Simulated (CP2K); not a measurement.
# C2H5Al (SMILES C=[CH][AlH2]) at LC-BLYP-D4/6-31+G(d) (spherical functions, electric field (0, -0.001, 0) a.u., ngrids 4)

Aim: the energy difference between two shapes of C2H5Al at LC-BLYP-D4/6-31+G* (spherical functions, electric field (0, -0.001, 0) a.u., ngrids 4), from 2 runs. 

Program for the calculation: CP2K 2026.2.

2 further runs of the same task are left out: 2 set aside as unsound or not needed.

## 1. The structure to begin with

C2H5Al: 8 atoms, total charge 0, spin state singlet. SMILES: `C=[CH][AlH2]`. Geometry: relaxed at PBE0-D4/def2-TZVP.

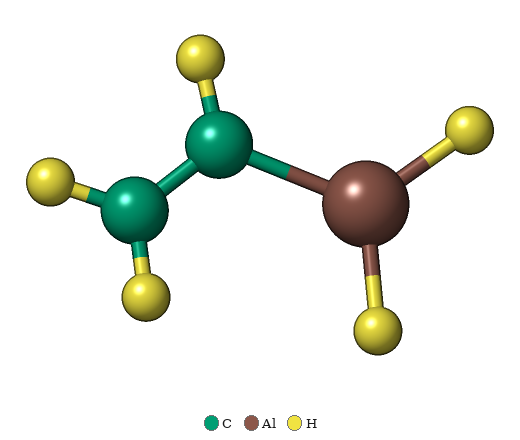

Viewed from a chosen angle; carbon teal, aluminium brown, hydrogen yellow.

## 2. Energy and gradient at LC-BLYP-D4/6-31+G(d) (spherical functions, electric field (0, -0.001, 0) a.u., ngrids 4)

File molecule.xyz:

```xyz
8

C     -1.029900     0.829200    -0.357000
C      0.199000     0.651000     0.138100
Al     0.930800    -1.139300     0.262000
H     -1.636900    -0.008600    -0.695500
H     -1.495000     1.809300    -0.451900
H      0.735600     1.546100     0.452700
H      2.384000    -1.417900     0.837700
H      0.004400    -2.327000    -0.241900
```

File qs.inp:

```
&GLOBAL
  PROJECT qs
  RUN_TYPE ENERGY_FORCE
  PRINT_LEVEL MEDIUM
&END

&FORCE_EVAL
  METHOD QUICKSTEP
  &DFT
    BASIS_SET_FILE_NAME ./6_31pgs.basis
    POTENTIAL_FILE_NAME POTENTIAL
    CHARGE 0
    MULTIPLICITY 1
    &QS
      METHOD GAPW
      EPS_DEFAULT 1.0E-10
    &END
    &MGRID
      CUTOFF 220
      REL_CUTOFF 40
      NGRIDS 4
    &END
    &POISSON
      PERIODIC NONE
      POISSON_SOLVER MULTIPOLE
    &END
    &SCF
      SCF_GUESS ATOMIC
      EPS_SCF 5.0E-07
      MAX_SCF 150
      ADDED_MOS 3
      &DIAGONALIZATION
        ALGORITHM STANDARD
      &END
      &MIXING
        METHOD DIRECT_P_MIXING
        ALPHA 0.4
      &END
    &END
    &XC
      &XC_FUNCTIONAL
        &HYB_GGA_XC_LC_BLYP
        &END
      &END
      &HF
        FRACTION 1
        &SCREENING
          EPS_SCHWARZ 1.0E-09
          SCREEN_ON_INITIAL_P F
        &END
        &INTERACTION_POTENTIAL
          POTENTIAL_TYPE LONGRANGE
          OMEGA 0.33
        &END
        &MEMORY
          MAX_MEMORY 1050
        &END
      &END
      &VDW_POTENTIAL
        POTENTIAL_TYPE PAIR_POTENTIAL
        &PAIR_POTENTIAL
          TYPE DFTD4
          REFERENCE_FUNCTIONAL LC-BLYP
        &END
      &END
    &END
    &EXTERNAL_POTENTIAL
      FUNCTION A*Y
      PARAMETERS A
      VALUES 0.001
      UNITS hartree*bohr^-1
    &END
    &PRINT
      &MOMENTS
        PERIODIC F
        REFERENCE COM
        MAX_MOMENT 1
      &END
      &MO ON
        ENERGIES T
        OCCUPATION_NUMBERS T
        NDIGITS 6
        &EACH
          QS_SCF 0
        &END
        ADD_LAST NUMERIC
      &END
      &HIRSHFELD OFF
      &END
    &END
  &END
  &SUBSYS
    &CELL
      ABC [angstrom] 12.6 12.7 10.1
      PERIODIC NONE
    &END
    &TOPOLOGY
      COORD_FILE_NAME molecule.xyz
      COORD_FILE_FORMAT XYZ
      &CENTER_COORDINATES
      &END
    &END
    &KIND C
      BASIS_SET 6-31pGs
      POTENTIAL ALL
    &END
    &KIND Al
      BASIS_SET 6-31pGs
      POTENTIAL ALL
    &END
    &KIND H
      BASIS_SET 6-31pGs
      POTENTIAL ALL
    &END
  &END
  &PRINT
    &FORCES ON
    &END
  &END
&END
```

Command:

```
$ OMP_NUM_THREADS=1 cp2k.psmp qs.inp > qs.out
```

The log of the run:

```text
CP2K| version string:                                       CP2K version 2026.2
[...]
 GLOBAL| Method name                                                        CP2K
[...]
 GLOBAL| Run type                                                   ENERGY_FORCE
[...]
 DFT| Spin restricted Kohn-Sham (RKS) calculation                            RKS
 DFT| Multiplicity                                                             1
[...]
 DFT| Charge                                                                   0
[...]
 FUNCTIONAL| HYB_GGA_XC_LC_BLYP:
[...]
 QS| Method:                                                                GAPW
[...]
 QS| Density cutoff [a.u.]:                                                110.0
[...]
 QS| Relative density cutoff [a.u.]:                                        20.0
[...]
                             - Atoms:                                          8
[...]
                             - Spherical basis functions:                     68
[...]
 Number of electrons:                                                         30
[...]
     1 P_Mix/Diag. 0.40E+00    3.8     0.43760852      -321.5191801218 -3.22E+02
[...]
    17 DIIS/Diag.  0.25E-06    1.4     0.00000010      -321.1348323338 -3.41E-13
  *** SCF run converged in    17 steps ***
[...]
  Overlap energy of the core charge distribution:               0.00000703625336
  Self energy of the core charge distribution:               -171.22012927641697
  Core Hamiltonian energy:                                   -145.24529849700042
  Hartree energy:                                              54.89884164855290
  Exchange-correlation energy:                                 -6.54996048954088
  Hartree-Fock Exchange energy:                                -5.10105886872716
  Dispersion energy:                                           -0.00041237896271
[...]
  Dipole moment [Debye]
    X= -0.3542240E+00 Y=  0.5014956E+00 Z= -0.8733407E-01  Total=      0.6201610
  Decoupling Energy:                                              -0.0000086557
 ENERGY| Total FORCE_EVAL ( QS ) energy [hartree]           -321.134832333763711
 FORCES| Atomic forces [hartree/bohr]
 FORCES|   Atom     x               y               z               |f|
 FORCES|      1 -8.40129934E-04  2.83060099E-04 -4.43855131E-04   9.91437694E-04
 FORCES|      2  3.56649748E-03 -5.27803664E-03  6.34275644E-04   6.40155298E-03
 FORCES|      3  1.00660720E-03 -1.38262266E-03 -6.05201890E-04   1.81415898E-03
 FORCES|      4 -3.04958211E-03 -3.84969218E-03 -1.62279415E-03   5.17238260E-03
 FORCES|      5 -2.18031575E-03  4.80920130E-03 -4.07764588E-04   5.29608024E-03
 FORCES|      6  2.30180499E-03  4.17547599E-03  1.39289418E-03   4.96719842E-03
 FORCES|      7  4.62218155E-04  2.98870928E-04  1.69658709E-04   5.75980496E-04
 FORCES|      8 -4.50802906E-04  1.63938676E-04 -1.98491632E-04   5.19132043E-04
 FORCES| Sum     8.16297130E-04 -7.79804473E-04 -1.08127886E-03
 FORCES| Total atomic force                                       1.56320184E-03
[...]
```

Wall time 37 s (1 thread of Arm Neoverse V1, shared host); peak memory 0.68 GiB.

## 3. The distorted shape

File molecule.xyz:

```xyz
8

C     -0.998046     0.827610    -0.318612
C      0.373910     0.552996     0.088071
Al     1.136764    -1.187846     0.213911
H     -1.700442    -0.017262    -0.775818
H     -1.550419     1.899112    -0.443601
H      0.708141     1.540059     0.509105
H      2.304635    -1.289369     0.781975
H     -0.023764    -2.329073    -0.379265
```

File qs.inp:

```
&GLOBAL
 PROJECT_NAME qs
 RUN_TYPE ENERGY_FORCE
 PRINT_LEVEL MEDIUM
&END

&FORCE_EVAL
 METHOD Quickstep
 &DFT
  BASIS_SET_FILE_NAME ./6_31pgs.basis
  POTENTIAL_FILE_NAME POTENTIAL
  # Quickstep
  &QS
   METHOD GAPW
   EPS_DEFAULT 1.0E-10
  &END
  # plane-wave cutoff in Ry
  &MGRID
   CUTOFF 220
   REL_CUTOFF 40
   NGRIDS 4
  &END
  &POISSON
   PERIODIC NONE
   POISSON_SOLVER MULTIPOLE
  &END
  # self-consistent field
  &SCF
   SCF_GUESS ATOMIC
   EPS_SCF 5.0E-07
   MAX_SCF 150
   ADDED_MOS 3
   &DIAGONALIZATION
    ALGORITHM STANDARD
   &END
   &MIXING
    METHOD DIRECT_P_MIXING
    ALPHA 0.4
   &END
  &END
  # exchange and correlation
  &XC
   &XC_FUNCTIONAL
    &HYB_GGA_XC_LC_BLYP
    &END
   &END
   # exact exchange
   &HF
    FRACTION 1
    &SCREENING
     EPS_SCHWARZ 1.0E-09
    &END
    &INTERACTION_POTENTIAL
     POTENTIAL_TYPE LONGRANGE
     OMEGA 0.33
    &END
    &MEMORY
     MAX_MEMORY 1050
    &END
   &END
   &VDW_POTENTIAL
    POTENTIAL_TYPE PAIR_POTENTIAL
    &PAIR_POTENTIAL
     TYPE DFTD4
     REFERENCE_FUNCTIONAL LC-BLYP
    &END
   &END
  &END
  &EXTERNAL_POTENTIAL
   FUNCTION A*Y
   PARAMETERS A
   VALUES 0.001
   UNITS hartree*bohr^-1
  &END
  # extra output
  &PRINT
   &MOMENTS
    PERIODIC F
    REFERENCE COM
    MAX_MOMENT 1
   &END
   &MO ON
    ENERGIES T
    OCCUPATION_NUMBERS T
    NDIGITS 6
    &EACH
     QS_SCF 0
    &END
    ADD_LAST NUMERIC
   &END
   &HIRSHFELD OFF
   &END
  &END
 &END
 &SUBSYS
  &CELL
   ABC 12.6 12.8 10.2
   PERIODIC NONE
  &END
  &TOPOLOGY
   COORD_FILE_NAME molecule.xyz
   COORD_FILE_FORMAT XYZ
   &CENTER_COORDINATES
   &END
  &END
  &KIND C
   BASIS_SET 6-31pGs
   POTENTIAL ALL
  &END
  &KIND Al
   BASIS_SET 6-31pGs
   POTENTIAL ALL
  &END
  &KIND H
   BASIS_SET 6-31pGs
   POTENTIAL ALL
  &END
 &END
 &PRINT
  &FORCES ON
  &END
 &END
&END
```

Command:

```
$ OMP_NUM_THREADS=1 cp2k.psmp -i qs.inp -o qs.out
```

The log of the run:

```text
CP2K| version string:                                       CP2K version 2026.2
[...]
 GLOBAL| Method name                                                        CP2K
[...]
 GLOBAL| Run type                                                   ENERGY_FORCE
[...]
 DFT| Spin restricted Kohn-Sham (RKS) calculation                            RKS
 DFT| Multiplicity                                                             1
[...]
 DFT| Charge                                                                   0
[...]
 FUNCTIONAL| HYB_GGA_XC_LC_BLYP:
[...]
 QS| Method:                                                                GAPW
[...]
 QS| Density cutoff [a.u.]:                                                110.0
[...]
 QS| Relative density cutoff [a.u.]:                                        20.0
[...]
                             - Atoms:                                          8
[...]
                             - Spherical basis functions:                     68
[...]
 Number of electrons:                                                         30
[...]
     1 P_Mix/Diag. 0.40E+00    3.8     0.44397069      -321.2819037762 -3.21E+02
[...]
    18 DIIS/Diag.  0.33E-07    1.5     0.00000021      -321.0667743233  0.00E+00
  *** SCF run converged in    18 steps ***
[...]
  Overlap energy of the core charge distribution:               0.00000381469729
  Self energy of the core charge distribution:               -171.22012927641697
  Core Hamiltonian energy:                                   -145.55958555230484
  Hartree energy:                                              55.17937378577955
  Exchange-correlation energy:                                 -6.45311838103226
  Hartree-Fock Exchange energy:                                -5.08594839764519
  Dispersion energy:                                           -0.00041570156466
[...]
  Dipole moment [Debye]
    X=  0.5147438E+00 Y=  0.1303285E+00 Z=  0.1371791E+00  Total=      0.5484202
  Decoupling Energy:                                               0.0000167638
 ENERGY| Total FORCE_EVAL ( QS ) energy [hartree]           -321.066774323318327
 FORCES| Atomic forces [hartree/bohr]
 FORCES|   Atom     x               y               z               |f|
 FORCES|      1  2.52848097E-02 -2.01098215E-02 -1.75645890E-02   3.67728339E-02
 FORCES|      2 -1.03887027E-01  6.26780411E-02 -1.13325423E-02   1.21858433E-01
 FORCES|      3 -1.45112518E-01 -7.02906244E-03 -6.68311490E-02   1.59917019E-01
 FORCES|      4  3.12433073E-02  2.96117702E-02  2.01523951E-02   4.75302032E-02
 FORCES|      5  3.31807272E-02 -4.56566530E-02  1.51484027E-02   5.84376996E-02
 FORCES|      6  1.21281603E-02 -1.70484230E-02 -7.01650973E-03   2.20674513E-02
 FORCES|      7  1.22703291E-01 -1.76977301E-02  5.70169825E-02   1.36456013E-01
 FORCES|      8  2.37950781E-02  1.43621736E-02  9.92199480E-03   2.95114173E-02
 FORCES| Sum    -6.64171411E-04 -8.89705136E-04 -5.05014935E-04
 FORCES| Total atomic force                                       1.21972906E-03
[...]
```

Run time: 40 s. Hardware: 1 thread of Arm Neoverse V1, shared host; peak memory 0.69 GiB.

## 4. Results

At LC-BLYP-D4/6-31+G* (spherical functions, electric field (0, -0.001, 0) a.u., ngrids 4):

| quantity | value |
| --- | --- |
| first shape: total energy | -321.13483 Eh |
| first shape: dipole moment | 0.62 D |
| first shape: dispersion energy | -1.08 kJ/mol |
| first shape: largest force on an atom | 0.329 eV/Å |
| distorted shape: total energy | -321.06677 Eh |
| distorted shape: dipole moment | 0.55 D |
| distorted shape: dispersion energy | -1.09 kJ/mol |
| distorted shape: largest force on an atom | 8.223 eV/Å |
| energy change with the atoms displaced | 1.852 eV |

**Reading.** With the atoms displaced the energy rises by 1.85 eV (179 kJ/mol). The first shape isn't relaxed at this level, so the change isn't measured from a minimum. The largest force (first shape) is 0.33 eV/Å: the shape isn't a stationary point for this species at this level.
